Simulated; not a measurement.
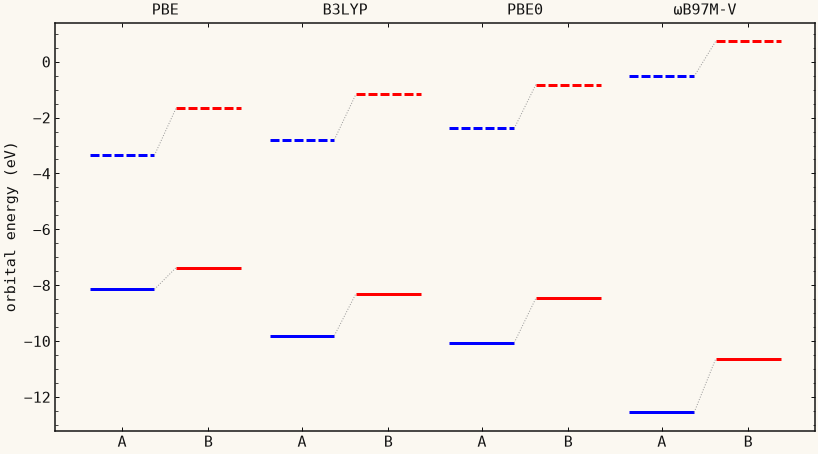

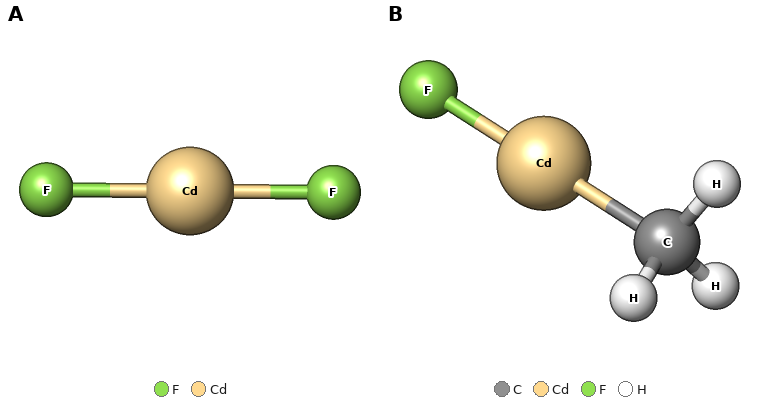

One change: A, CdF₂ (SMILES [F][Cd][F]), becomes B, CH₃CdF (SMILES [CH3][Cd][F]). F on Cd is replaced by CH₃. HOMO (solid) and LUMO (dashed) computed in def2-TZVPP at PBE0-D4/def2-TZVP geometries, both minima by their frequencies, gas phase. Empty levels above zero depend strongly on the basis.

Q: What does the change do to HOMO and LUMO?

A: PBE: the HOMO rises by 0.77 eV, the LUMO rises by 1.69 eV, and the separation goes from 4.80 to 5.71 eV. B3LYP: the HOMO rises by 1.50 eV, the LUMO rises by 1.63 eV, and the separation goes from 7.01 to 7.14 eV. PBE0: the HOMO rises by 1.59 eV, the LUMO rises by 1.56 eV, and the separation goes from 7.67 to 7.65 eV. ωB97M-V: the HOMO rises by 1.92 eV, the LUMO rises by 1.26 eV, and the separation goes from 12.03 to 11.37 eV.

Q: Do the functionals agree on the effect?

A: They agree on the direction for both levels; the HOMO shift lies between 0.77 and 1.92 eV and the LUMO shift between 1.26 and 1.69 eV, while the separations themselves differ by up to 7.2 eV between functionals.

Note: core potentials past krypton.
